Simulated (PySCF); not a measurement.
# Run report: GeH2SO, calculation of the molecule and its ions

- system: GeH2SO, SMILES [OH][Ge][SH]
- method: ADC(2)-X/cc-pVDZ-PP, RHF, core potentials cc-pvdz-pp (PySCF 2.14.0)

The geometry comes from this level: PBE0-D4/def2-TZVP.

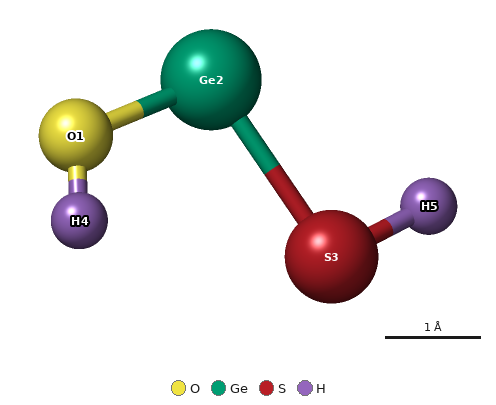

*The input geometry (ball-and-stick view, seen at a tilt; atoms are numbered from 1 in the order of the input). Sticks mark near contacts.*

## Input file (input.py)
```python
from pyscf import gto, scf, adc
from rdkit import Chem

rd = Chem.MolFromMolFile('mol.sdf', removeHs=False, sanitize=False)
xyz = rd.GetConformer().GetPositions()
geom = [(a.GetSymbol(), tuple(x)) for a, x in zip(rd.GetAtoms(), xyz)]
for s, x in geom:
    print('%-2s %12.6f %12.6f %12.6f' % (s, *x))

molecule = gto.Mole()
molecule.atom = geom
molecule.charge = 0
molecule.ecp = {'Ge': 'cc-pvdz-pp'}
molecule.max_memory = 1860
molecule.basis = {'default': 'cc-pvdz-pp', 'O': 'cc-pvdz', 'S': 'cc-pvdz', 'H': 'cc-pvdz'}
molecule.verbose = 3
molecule.build()

mf = scf.RHF(molecule)
mf.kernel()

myadc = adc.ADC(mf, frozen=10)
myadc.method = 'adc(2)-x'

myadc.method_type = 'ip'
e, vec, osc, x = myadc.kernel(nroots=2)
myadc.analyze()
roots = e * 27.211386
print('root  energy (eV)  strength')
for i, (w, f) in enumerate(zip(roots, osc), 1):
    print('%3d %10.4f %10.5f' % (i, w, f))
```

## File mol.sdf
```

     RDKit          3D

  5  4  0  0  0  0  0  0  0  0999 V2000
   -1.3460   -1.0013    0.3998 O   0  0  0  0  0  0  0  0  0  0  0  0
   -0.8974    0.6289   -0.1642 Ge  0  0  0  0  0  3  0  0  0  0  0  0
    1.3433    0.3365   -0.2063 S   0  0  0  0  0  0  0  0  0  0  0  0
   -0.6325   -1.6252    0.5614 H   0  0  0  0  0  0  0  0  0  0  0  0
    1.5827    1.5874   -0.6321 H   0  0  0  0  0  0  0  0  0  0  0  0
  2  1  1  0
  3  2  2  0
  4  1  1  0
  5  3  1  0
M  CHG  2   2  -1   3   1
M  END
$$$$
```

Command:
```bash
OMP_NUM_THREADS=1 python input.py
```

## Output
```
O     -1.346000    -1.001300     0.399800
Ge    -0.897400     0.628900    -0.164200
S      1.343300     0.336500    -0.206300
H     -0.632500    -1.625200     0.561400
H      1.582700     1.587400    -0.632100
converged SCF energy = -766.992581709475
MP2 correlation energy of reference state (a.u.) = -0.41981913
root  energy (eV)  strength
  1     8.9980    1.80549
  2     9.2272    1.75896
```

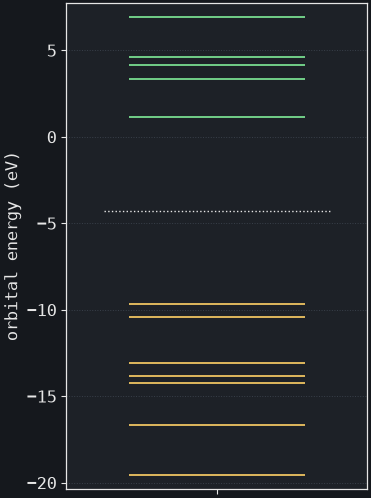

*Orbital energies near the frontier (SCF reference); the dotted line parts filled from empty levels, and levels within 0.02 eV of each other stand side by side.*

Highest filled −9.67 eV, lowest empty 1.11 eV, 10.78 eV apart.

## Results in brief

```json
{"quantity": "outcome", "value": "converged"}
{"quantity": "SCF energy", "value": "−766.992582 hartree"}
{"quantity": "correlation energy", "value": "−0.419819 hartree"}
{"quantity": "basis functions", "value": "65"}
{"quantity": "HOMO of the SCF reference", "value": "−9.67 eV"}
{"quantity": "LUMO of the SCF reference", "value": "1.12 eV"}
{"quantity": "ionisation energy", "value": "9.00, 9.23 eV"}
{"quantity": "hardware", "value": "1 thread of Intel Xeon (Sapphire Rapids), 64 GiB of memory available, shared host"}
{"quantity": "wall time", "value": "2.6 s"}
{"quantity": "peak memory", "value": "0.23 GiB"}
```
